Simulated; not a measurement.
# Si on Ni(100): change of the work function

Aim: the work function of Ni(100) at several coverages of Si (top site), and the dipole that each adsorbate carries.

Program: an electronic-structure code. Level of theory: plane-wave DFT, LDA, built-in PAW, in the first sound run; inputs show where later runs differ. Results are calculated unless marked as measured.

### Step 1. Starting point

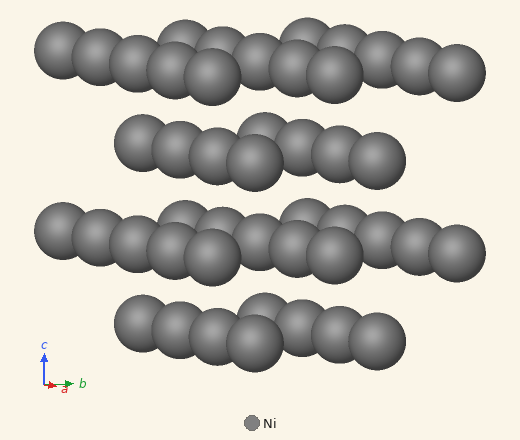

The cell as given, from the side, with the c axis up (nickel grey). 4×2×1 cells are drawn. Some periodic images of atoms are drawn too.

The cell holds 4 atoms: 4 Ni. Cell: a = 2.489 Å, b = 2.489 Å, c = 23.280 Å, α = 90.0°, β = 90.0°, γ = 90.0°. Vacuum lies along c.

### Step 2. The clean slab

The bare slab comes first, as the zero from which every change is counted. The two lowest layers are held at bulk places and the upper ones relax. The dipole correction removes the false field that a one-sided slab makes across the periodic vacuum, so each face gets a flat vacuum level of its own.

File input.yaml:

```yaml
crystal:
  lattice:
    - [2.4890158698, 0.0, 0.0]
    - [0.0, 2.4890158698, 0.0]
    - [0.0, 0.0, 23.28]
  atoms:
    - { symbol: Ni, position: [0.5, 0.5, 0.3865979381], spin: 0.7 }
    - { symbol: Ni, position: [0.0, 0.0, 0.4621993127], spin: 0.7 }
    - { symbol: Ni, position: [0.5, 0.5, 0.5378006873], spin: 0.7 }
    - { symbol: Ni, position: [0.0, 0.0, 0.6134020619], spin: 0.7 }
magnetization:
  spin_polarized: true
kpoints:
  mp_grid: { grid: [12, 12, 1] }
hamiltonian:
  xc: lda
scf:
  occupations: { method: fermi_dirac, width: 0.1 }
  convergence: { dr2_threshold: 1.0e-08 }
efield:
  axis: 3
  dipole_correction: true
  ramp_position: 0.97
  ramp_width: 0.06
relax:
  f_tol: 0.02
  max_steps: 60
  constraints: [{ sites: [0, 1] }]
output:
  write_potential: true
  write_density: true
  volumetric_format: npy
```

Run with:

```bash
$ dft run input.yaml --threads 4 --pin off --max-ram 12288MiB --backend cpu --events-out ev --progress --plain --runs-dir out
```

Numbers of over 12 decimals in the logs are rounded to 6 here.

The program printed:

```text
Engine: dft, aarch64-unknown-linux-gnu
Pseudopotentials: kind: paw
Pseudopotential: Ni, paw, valence charge 18, recommended cutoff 420 eV (normal), Ni.paw
Functional definition: SPW92
  exchange = slater_x
  correlation = pw_c
Crystal: 4 atoms, lattice volume = 144.224 Å³
Basis set: ecut = 420 eV, 2797 PW (Γ)
Bands: 45, of which v1, the nominal top of the filled ones, is band 36 counted from 1 (35 counted from 0)
Symmetry: 8 space group operations
k-points: 28 of 144
Non-local potential: Ni, projectors of the file, l = 0: 3, l = 1: 2, l = 2: 3, l = 3: 1
PAW form: soft (Blöchl's): semilocal exchange-correlation on the pseudo side does not see the compensation charge
PAW frozen core: Ni, regenerated for the run's functional, and the local potential with it (the file was generated under x = pbe(κ = 0.804, μ = 0.219515), c = pbe(β = 0.066725))
PAW one-centre angular grid: Ni, 590 points (default); XC on 64 Gauss nodes
Initial density: superposition of atomic densities (neutral atoms: chi_scale 0, normalization atom)
Starting moments: Σ|m| = 2.8 μB on 4 of 4 sites
Initial wavefunctions: pseudopotential atomic-orbital guess
Functional: x = slater, c = lda
SCF iter   1: F=—  HF=-23087.420323 eV  |F-HF|=—  |Δ(HF+E_count)|=         —  Δρ=2.78e-2 (↑1.29e-2 ↓2.78e-2)  dr2=4.11e0  dr2_m=2.01e-1  M=2.952 μB ∫|m|=3.059 μB  β_m=1.00  ethr=3.10e-3  p=-0.000 e·Å  D=-6.64e-14 V/Å  ΔV_dip=0.00 eV  dr2_dipole=8.79e-7  V_vac-E_F(+/−)=7.41/7.41 eV  ⟨swp⟩=12.2  Hψ=13360  notcnv=0  defer=21
Mixer restart at iter 1: flushing history
efield: sawtooth ramp at fractional position 0.9700 (set: `efield.ramp_position`, or a place that a band, a saddle search or an elastic batch's reference lends), width 0.0600; the density the first Hamiltonian is built on has a dipole p = -0.000 e·Å; the dipole correction subtracts the counter field D = -6.64e-14 V/Å, which shifts the + side's vacuum level by +0.00 eV against the − side's; the planar-averaged density in the ramp window peaks in size at 2.1e-5 e/Å³
preconditioner: auto → LDOS  [metal: Δε(μ)=0.003 eV  Ē_g=6.968 eV  σ=0.100 eV  W_gap=0.01  n_scr=18 (ndim 8)  ℏωp=19.6 eV  f_vac=0.627  D(μ)=8.52/eV (n_scr^D=84)]
spin=Collinear: LDOS preconditioning applied to the charge; magnetization (m = ρ↑ − ρ↓) channel mixes plain (no charge-response kernel on spin).
SCF iter   2: F=—  HF=-23087.687696 eV  |F-HF|=—  |Δ(HF+E_count)|=   2.67e-1  Δρ=1.26e-2 (↑1.26e-2 ↓1.00e-2)  dr2=7.50e-1  dr2_m=4.50e-3  M=2.909 μB ∫|m|=3.119 μB  β_m=0.31  ethr=3.10e-3  p=-0.001 e·Å  D=-6.54e-4 V/Å  ΔV_dip=0.02 eV  dr2_dipole=7.14e-4  V_vac-E_F(+/−)=6.56/6.54 eV  ⟨swp⟩=2.6  Hψ=4473  notcnv=0  defer=72
density mixer auto → msr1: a metal under ldos (density of states about μ 4.03 of a free-electron gas's, 18 screened modes)
SCF iter   3: F=—  HF=-23089.161575 eV  |F-HF|=—  |Δ(HF+E_count)|=    1.47e0  Δρ=5.12e-3 (↑5.12e-3 ↓4.53e-3)  dr2=1.61e-1  dr2_m=2.69e-3  M=2.900 μB ∫|m|=3.121 μB  β_m=0.45  ethr=1.04e-3  p=-0.000 e·Å  D=-1.83e-6 V/Å  ΔV_dip=0.00 eV  dr2_dipole=4.94e-4  V_vac-E_F(+/−)=6.12/6.12 eV  ⟨swp⟩=2.8  Hψ=4271  notcnv=0  defer=72
SCF iter   4: F=—  HF=-23090.668404 eV  |F-HF|=—  |Δ(HF+E_count)|=         —  Δρ=5.58e-3 (↑4.34e-3 ↓5.58e-3)  dr2=9.41e-2  dr2_m=2.74e-3  M=2.838 μB ∫|m|=3.099 μB  β_m=0.45  ethr=2.24e-4  p=0.000 e·Å  D=2.81e-4 V/Å  ΔV_dip=-0.01 eV  dr2_dipole=3.20e-4  V_vac-E_F(+/−)=5.60/5.61 eV  ⟨swp⟩=3.4  Hψ=4753  notcnv=0  defer=74
SCF iter   5: F=—  HF=-23091.016350 eV  |F-HF|=—  |Δ(HF+E_count)|=   3.48e-1  Δρ=4.74e-3 (↑1.56e-3 ↓4.74e-3)  dr2=3.51e-2  dr2_m=5.59e-3  M=2.755 μB ∫|m|=3.017 μB  β_m=0.72  ethr=1.31e-4  p=0.000 e·Å  D=3.78e-4 V/Å  ΔV_dip=-0.01 eV  dr2_dipole=2.67e-5  V_vac-E_F(+/−)=5.45/5.46 eV  ⟨swp⟩=2.3  Hψ=4085  notcnv=0  defer=86
SCF iter   6: F=—  HF=-23091.152132 eV  |F-HF|=—  |Δ(HF+E_count)|=   1.36e-1  Δρ=3.33e-3 (↑1.15e-3 ↓3.33e-3)  dr2=1.64e-2  dr2_m=2.10e-3  M=2.650 μB ∫|m|=2.914 μB  β_m=0.85  ethr=4.88e-5  p=-0.000 e·Å  D=-7.60e-5 V/Å  ΔV_dip=0.00 eV  dr2_dipole=1.72e-5  V_vac-E_F(+/−)=5.31/5.31 eV  ⟨swp⟩=2.0  Hψ=4228  notcnv=0  defer=94
SCF iter   7: F=—  HF=-23091.152573 eV  |F-HF|=—  |Δ(HF+E_count)|=   4.42e-4  Δρ=1.67e-3 (↑1.40e-3 ↓1.67e-3)  dr2=8.41e-3  dr2_m=1.31e-4  M=2.646 μB ∫|m|=2.909 μB  β_m=0.65  ethr=2.27e-5  p=0.000 e·Å  D=3.69e-4 V/Å  ΔV_dip=-0.01 eV  dr2_dipole=1.22e-4  V_vac-E_F(+/−)=5.24/5.25 eV  ⟨swp⟩=2.2  Hψ=4607  notcnv=0  defer=97
SCF iter   8: F=—  HF=-23091.150329 eV  |F-HF|=—  |Δ(HF+E_count)|=   2.24e-3  Δρ=4.28e-4 (↑1.92e-4 ↓4.28e-4)  dr2=2.66e-4  dr2_m=7.47e-5  M=2.647 μB ∫|m|=2.909 μB  β_m=0.82  ethr=1.17e-5  p=-0.000 e·Å  D=-4.73e-5 V/Å  ΔV_dip=0.00 eV  dr2_dipole=4.68e-9  V_vac-E_F(+/−)=5.27/5.27 eV  ⟨swp⟩=2.0  Hψ=3927  notcnv=0  defer=96
SCF iter   9: F=—  HF=-23091.150488 eV  |F-HF|=—  |Δ(HF+E_count)|=   1.59e-4  Δρ=2.77e-4 (↑1.68e-4 ↓2.77e-4)  dr2=2.11e-4  dr2_m=4.98e-6  M=2.644 μB ∫|m|=2.908 μB  β_m=0.68  ethr=3.69e-7  p=0.000 e·Å  D=1.22e-4 V/Å  ΔV_dip=-0.00 eV  dr2_dipole=1.80e-9  V_vac-E_F(+/−)=5.25/5.25 eV  ⟨swp⟩=3.1  Hψ=4932  notcnv=0  defer=96
SCF iter  10: F=—  HF=-23091.150432 eV  |F-HF|=—  |Δ(HF+E_count)|=   5.60e-5  Δρ=8.68e-5 (↑7.71e-5 ↓8.68e-5)  dr2=3.31e-5  dr2_m=7.05e-7  M=2.643 μB ∫|m|=2.907 μB  β_m=0.59  ethr=2.92e-7  p=-0.000 e·Å  D=-5.28e-5 V/Å  ΔV_dip=0.00 eV  dr2_dipole=2.59e-6  V_vac-E_F(+/−)=5.24/5.24 eV  ⟨swp⟩=2.0  Hψ=3673  notcnv=0  defer=96
SCF iter  11: F=—  HF=-23091.150435 eV  |F-HF|=—  |Δ(HF+E_count)|=   2.82e-6  Δρ=4.04e-5 (↑4.04e-5 ↓3.86e-5)  dr2=3.54e-6  dr2_m=7.58e-7  M=2.644 μB ∫|m|=2.908 μB  β_m=0.56  ethr=4.59e-8  p=0.000 e·Å  D=1.01e-5 V/Å  ΔV_dip=-0.00 eV  dr2_dipole=2.59e-9  V_vac-E_F(+/−)=5.25/5.25 eV  ⟨swp⟩=2.1  Hψ=3637  notcnv=0  defer=96
SCF iter  12: F=—  HF=-23091.150436 eV  |F-HF|=—  |Δ(HF+E_count)|=   9.58e-7  Δρ=1.01e-5 (↑1.01e-5 ↓7.61e-6)  dr2=1.97e-7  dr2_m=7.35e-8  M=2.644 μB ∫|m|=2.908 μB  β_m=0.70  ethr=4.91e-9  p=0.000 e·Å  D=2.11e-6 V/Å  ΔV_dip=-0.00 eV  dr2_dipole=2.65e-8  V_vac-E_F(+/−)=5.25/5.25 eV  ⟨swp⟩=2.4  Hψ=4010  notcnv=0  defer=96
SCF iter  13: F=—  HF=-23091.150436 eV  |F-HF|=—  |Δ(HF+E_count)|=   9.62e-8  Δρ=7.06e-6 (↑2.66e-6 ↓7.06e-6)  dr2=6.60e-8  dr2_m=1.69e-8  M=2.644 μB ∫|m|=2.908 μB  β_m=0.76  ethr=2.74e-10  p=-0.000 e·Å  D=-8.09e-7 V/Å  ΔV_dip=0.00 eV  dr2_dipole=3.47e-9  V_vac-E_F(+/−)=5.25/5.25 eV  ⟨swp⟩=2.2  Hψ=4223  notcnv=0  defer=96
[...]
preconditioner: auto → LDOS  [metal: Δε(μ)=0.003 eV  Ē_g=7.099 eV  σ=0.100 eV  W_gap=0.01  n_scr=18 (ndim 8)  ℏωp=19.6 eV  f_vac=0.650  D(μ)=7.51/eV (n_scr^D=74)]
spin=Collinear: LDOS preconditioning applied to the charge; magnetization (m = ρ↑ − ρ↓) channel mixes plain (no charge-response kernel on spin).
SCF iter   2: F=—  HF=-23091.271404 eV  |F-HF|=—  |Δ(HF+E_count)|=   9.91e-4  Δρ=6.94e-4 (↑6.94e-4 ↓4.44e-4)  dr2=3.20e-3  dr2_m=4.26e-5  M=2.584 μB ∫|m|=2.833 μB  β_m=0.31  ethr=1.96e-5  p=0.001 e·Å  D=6.83e-4 V/Å  ΔV_dip=-0.02 eV  dr2_dipole=6.38e-4  V_vac-E_F(+/−)=5.22/5.24 eV  ⟨swp⟩=1.8  Hψ=3821  notcnv=0  defer=96
density mixer auto → msr1: a metal under ldos (density of states about μ 3.77 of a free-electron gas's, 18 screened modes)
SCF iter   3: F=—  HF=-23091.271363 eV  |F-HF|=—  |Δ(HF+E_count)|=   4.15e-5  Δρ=5.74e-4 (↑5.74e-4 ↓3.43e-4)  dr2=3.56e-4  dr2_m=2.23e-4  M=2.584 μB ∫|m|=2.833 μB  β_m=0.44  ethr=4.44e-6  p=0.001 e·Å  D=7.00e-4 V/Å  ΔV_dip=-0.02 eV  dr2_dipole=6.29e-5  V_vac-E_F(+/−)=5.23/5.24 eV  ⟨swp⟩=1.4  Hψ=2618  notcnv=0  defer=96
SCF iter   4: F=—  HF=-23091.271492 eV  |F-HF|=—  |Δ(HF+E_count)|=   1.29e-4  Δρ=3.26e-4 (↑3.26e-4 ↓2.15e-4)  dr2=8.18e-5  dr2_m=6.64e-5  M=2.582 μB ∫|m|=2.831 μB  β_m=0.46  ethr=4.94e-7  p=0.000 e·Å  D=4.44e-4 V/Å  ΔV_dip=-0.01 eV  dr2_dipole=1.97e-9  V_vac-E_F(+/−)=5.23/5.24 eV  ⟨swp⟩=1.9  Hψ=3139  notcnv=0  defer=95
SCF iter   5: F=—  HF=-23091.271534 eV  |F-HF|=—  |Δ(HF+E_count)|=   4.17e-5  Δρ=9.92e-5 (↑9.92e-5 ↓9.35e-5)  dr2=5.11e-6  dr2_m=1.08e-5  M=2.582 μB ∫|m|=2.831 μB  β_m=0.61  ethr=1.14e-7  p=0.000 e·Å  D=3.61e-5 V/Å  ΔV_dip=-0.00 eV  dr2_dipole=7.35e-7  V_vac-E_F(+/−)=5.24/5.25 eV  ⟨swp⟩=2.1  Hψ=3784  notcnv=0  defer=91
SCF iter   6: F=—  HF=-23091.271545 eV  |F-HF|=—  |Δ(HF+E_count)|=   1.15e-5  Δρ=1.07e-4 (↑4.44e-5 ↓1.07e-4)  dr2=1.60e-5  dr2_m=2.19e-6  M=2.581 μB ∫|m|=2.830 μB  β_m=0.61  ethr=7.09e-9  p=-0.000 e·Å  D=-1.56e-4 V/Å  ΔV_dip=0.00 eV  dr2_dipole=1.46e-8  V_vac-E_F(+/−)=5.25/5.25 eV  ⟨swp⟩=2.9  Hψ=5245  notcnv=0  defer=91
SCF iter   7: F=—  HF=-23091.271543 eV  |F-HF|=—  |Δ(HF+E_count)|=   1.93e-6  Δρ=1.80e-5 (↑1.80e-5 ↓1.62e-5)  dr2=9.00e-7  dr2_m=2.20e-7  M=2.581 μB ∫|m|=2.830 μB  β_m=0.59  ethr=7.09e-9  p=-0.000 e·Å  D=-1.92e-4 V/Å  ΔV_dip=0.00 eV  dr2_dipole=1.04e-7  V_vac-E_F(+/−)=5.25/5.25 eV  ⟨swp⟩=2.2  Hψ=4465  notcnv=0  defer=91
SCF iter   8: F=—  HF=-23091.271543 eV  |F-HF|=—  |Δ(HF+E_count)|=   6.61e-8  Δρ=1.70e-5 (↑5.66e-6 ↓1.70e-5)  dr2=3.76e-7  dr2_m=8.70e-8  M=2.581 μB ∫|m|=2.830 μB  β_m=0.59  ethr=1.25e-9  p=-0.000 e·Å  D=-2.04e-4 V/Å  ΔV_dip=0.00 eV  dr2_dipole=1.89e-10  V_vac-E_F(+/−)=5.25/5.25 eV  ⟨swp⟩=3.4  Hψ=5277  notcnv=0  defer=91
SCF iter   9: F=—  HF=-23091.271543 eV  |F-HF|=—  |Δ(HF+E_count)|=   1.14e-8  Δρ=6.35e-6 (↑5.28e-6 ↓6.35e-6)  dr2=9.71e-8  dr2_m=6.34e-9  M=2.581 μB ∫|m|=2.830 μB  β_m=0.51  ethr=5.22e-10  p=-0.000 e·Å  D=-2.04e-4 V/Å  ΔV_dip=0.00 eV  dr2_dipole=1.18e-9  V_vac-E_F(+/−)=5.25/5.25 eV  ⟨swp⟩=2.2  Hψ=3906  notcnv=0  defer=91
SCF iter  10: F=—  HF=-23091.271543 eV  |F-HF|=—  |Δ(HF+E_count)|=   1.93e-8  Δρ=2.07e-6 (↑1.69e-6 ↓2.07e-6)  dr2=6.02e-9  dr2_m=3.45e-9  M=2.581 μB ∫|m|=2.830 μB  β_m=0.56  ethr=1.35e-10  p=-0.000 e·Å  D=-2.12e-4 V/Å  ΔV_dip=0.00 eV  dr2_dipole=3.81e-10  V_vac-E_F(+/−)=5.25/5.25 eV  ⟨swp⟩=2.1  Hψ=3614  notcnv=0  defer=91
SCF iter  11: F=—  HF=-23091.271543 eV  |F-HF|=—  |Δ(HF+E_count)|=   4.64e-9  Δρ=4.42e-7 (↑3.86e-7 ↓4.42e-7)  dr2=2.25e-10  dr2_m=1.91e-10  M=2.581 μB ∫|m|=2.830 μB  β_m=0.66  ethr=8.36e-12  p=-0.000 e·Å  D=-2.12e-4 V/Å  ΔV_dip=0.00 eV  dr2_dipole=1.60e-11  V_vac-E_F(+/−)=5.25/5.25 eV  ⟨swp⟩=2.2  Hψ=3795  notcnv=0  defer=91
SCF iter  12: F=-23091.271543 eV  HF=-23091.271543 eV  |F-HF|=1.08e-9  |Δ(HF+E_count)|=   1.67e-9  Δρ=6.47e-7 (↑1.15e-7 ↓6.47e-7)  dr2=1.00e-9  dr2_m=1.54e-10  M=2.581 μB ∫|m|=2.830 μB  ethr=1.00e-12  p=-0.000 e·Å  D=-2.12e-4 V/Å  ΔV_dip=0.00 eV  dr2_dipole=4.39e-12  V_vac-E_F(+/−)=5.25/5.25 eV  ⟨swp⟩=6.1  Hψ=15275  notcnv=0
SCF 5 converged in 12 iterations: F = -23091.271543 eV  dr2 = 1.00e-9
relax step   5: F+E_penalty+E_count = -23091.27154312 eV  Δ(F+E_penalty+E_count) = -1.160e-3 eV  max|allowed force component| = 4.626e-3 eV/Å  Δτ_max = 0.0242 Å  (12 SCF iters, accepted)
NSCF: frozen V_eff on 28 k-points
the band table was solved once a step of the walk had ended and its energy, with any forces and stress, was formed, with the checks that follow a solve (13298 applications of the Hamiltonian). They found nothing against the state; the energy, forces and stress were not computed again (output.eigenvalues in the input reference)
WARN: The output density's exchange-correlation potential varies sharply where the density is thin. Do not read a vacuum level from v_tot or v_xc, or from such a field of the output density. On a cell that repeats whose density bears no net charge and no dipole along the vacuum's axis use v_es (v_loc + v_h of the components); under efield.dipole_correction with no amplitude use v_es + v_field, which holds any externa [...]
SCF converged after 12 iterations
Magnetization: 2.5812 μB (37.2906 up, 34.7094 down)
Absolute magnetization: 2.8322 μB (∫|ρ↑−ρ↓|, with the PAW one-centre terms)
Spin contamination: 0.0238 ħ² per cell (⟨S²⟩ above its minimum at these occupations)
Per-site moments (μB) at R_I (Å): [(0.709715, 1.026719), (0.639496, 0.999861), (0.641409, 0.977177), (0.698772, 0.977177)]
Free energy (F): -23091.271543 eV
Harris-Foulkes:  -23091.271543 eV  (|F-HF|=1.08e-9)
Internal energy: -23091.026895 eV  (E = F + TS)
E sigma→0 (E₀):  -23091.149219 eV
Entropy (-TS):   -0.244648 eV (-61.162 meV/atom)
Fermi energy:    1.738214 eV
Dipole field:    D = -0.000208 V/Å  (p = -0.000166 e·Å, saw-weighted, corrected)
Work function:   Φ+ = 5.2509 eV   Φ− = 5.2460 eV
Levels:          The Fermi level and band energies are counted from a zero that moves with the ramp; work functions are not
--- Per-component energies (eV) ---
  E_band       = -2292.416885
  E_kinetic    = 1131.334601
  E_local      = -165491.528710  (includes V_loc(G=0)·N_el)
  E_nonlocal   = 2561.030326
  E_hartree    = 81025.507067
  E_xc         = -335.306903
  E_vxc        = -434.015804  (∫ρ·V_xc dr)
  E_paw        = -6256.907833  (= ΣΔE_a)
  E_vpaw       = -2110.247739  (= ΣTr[D̂ρ^β])
  E_aug_tail   = 0.001853  (compensation charges beyond the density's cutoff)
  E_efield     = 0.000000  (sawtooth field / dipole correction)
  E_vefield    = -0.001355  (∫n·V_field dr)
  E_ewald      = 64273.106222
  E_core_change = 1.736482  (= ΣΔE_core)
  E_smearing   = -0.244648  (= −TS)
  E_closure    = 0.000000  (closes the sum)
  Σ components = -23091.271543   (vs F -23091.271543, Δ=0.00e0)
--- Forces (eV/Å), atoms counted from 1 ---
  atom   1  Ni    -0.00000000     0.00000000     0.92547597
  atom   2  Ni    -0.00000000     0.00000000    -0.92458627
  atom   3  Ni    -0.00000000     0.00000000    -0.00462583
  atom   4  Ni     0.00000000     0.00000000     0.00374414
  max |Σ_I F_I| component: 8.00e-6 eV/Å
--- Band table (eV; the first three rows and the last of 56) ---
  k-point 0 ↑: bands = [... 32 lower, 0.7900, 0.8667, 0.8667, 1.1332, 1.2522, 1.3081, 1.3081, 2.0264, ... 5 higher]
  k-point 1 ↑: bands = [... 32 lower, 0.6305, 0.6514, 0.9735, 1.0650, 1.0697, 1.2167, 1.3352, 2.3950, ... 5 higher]
  k-point 2 ↑: bands = [... 32 lower, 0.4961, 0.5811, 0.9460, 0.9708, 1.1368, 1.2179, 1.3410, 3.1378, ... 5 higher]
  k-point 27 ↓: bands = [... 32 lower, 1.9090, 2.0540, 2.2998, 2.4112, 5.1189, 5.1189, 7.8387, 7.8387, ... 5 higher]
--- Relaxed structure (5 steps of the walk, 5 accepted, 0 SCFs on fresh bases) ---
  F+E_penalty+E_count = -23091.27154312 eV   max|allowed force component| = 4.626e-3 eV/Å
  atoms:
    - { symbol: Ni, position: [0.5, 0.5, 0.386598] }
    - { symbol: Ni, position: [0.0, 0.0, 0.4621993127] }
    - { symbol: Ni, position: [0.5, 0.5, 0.533791] }
    - { symbol: Ni, position: [0, 0.0, 0.601901] }
```

The job ended after 69 s (4 threads of Arm Neoverse V2, shared host; peak memory 0.64 GiB).

The steps of the relaxation:

```
step  energy less that of the first step (eV)  largest force component (eV/Å)
   1                                   0.0000                          0.9745
   2                                  -0.0775                          0.6369
   3                                  -0.1199                          0.1263
   4                                  -0.1199                          0.0625
   5                                  -0.1211                          0.0046
```

The run keeps the 8 symmetry operations that it works with, so distortions that break them were not tested.

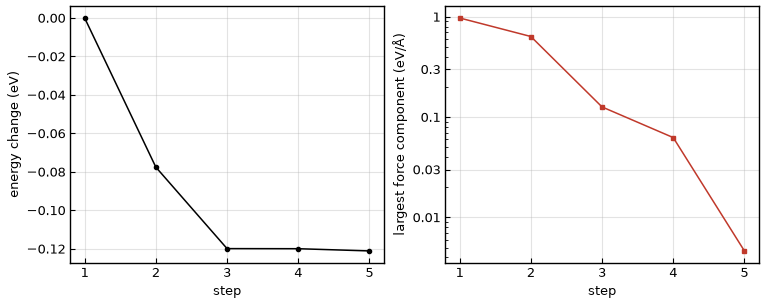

Energy and largest force along the relaxation.

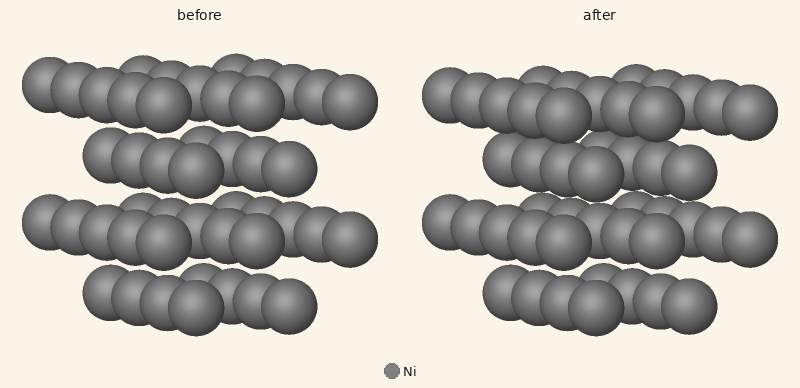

The structure before and after the relaxation, drawn at the same scale.

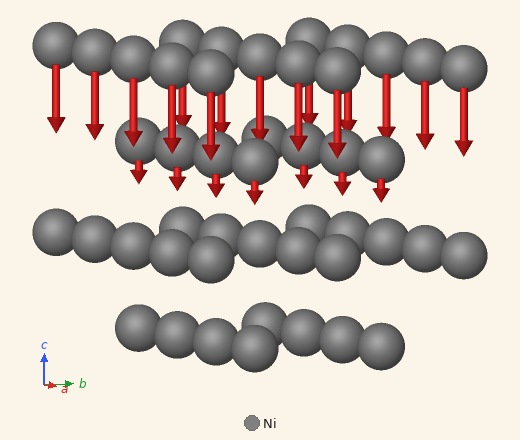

Displacements in the relaxation, exaggerated; the longest in the cell stands for 0.27 Å. 4×2×1 cells are drawn. Some periodic images of atoms are drawn too.

The atoms that moved most (Å):

```
atom     dx     dy      dz  length
 Ni4  0.000  0.000  -0.268   0.268
 Ni3  0.000  0.000  -0.093   0.093
```

The relaxed structure:

```cif
data_structure
_symmetry_space_group_name_H-M 'P 1'
_symmetry_Int_Tables_number 1
_cell_length_a 2.4890
_cell_length_b 2.4890
_cell_length_c 23.2800
_cell_angle_alpha 90.000
_cell_angle_beta 90.000
_cell_angle_gamma 90.000
_cell_volume 144.22
loop_
_atom_site_label
_atom_site_type_symbol
_atom_site_fract_x
_atom_site_fract_y
_atom_site_fract_z
_atom_site_occupancy
Ni1 Ni 0.50000 0.50000 0.38660 1
Ni2 Ni 0.00000 0.00000 0.46220 1
Ni3 Ni 0.50000 0.50000 0.53379 1
Ni4 Ni 0.00000 0.00000 0.60190 1
```

This step gave:

* energy at zero smearing: -23091.1492 eV
* total moment: 2.581 μB
* site moments: 0.7097, 0.6395, 0.6414, 0.6988 μB
* work function, upper face: 5.251 eV
* dipole along the normal: -1.66e-4 e·Å

(Continued in part 2 of 6.)

[Logs are printed without paths, hosts, clocks, repeated set-up lines and the standing remarks that a program may print on its own settings, such as how far it seeks lower states.]

[Hosts, paths, dates, database ids (printed as entryN), source tags and the programs' standing remarks are cut or masked in the printed files.]

[Maps of the electrostatic potential energy from the program leave out the sawtooth potential of an applied field or a dipole correction, so their vacuum need not be flat; planar profiles and work functions include it.]
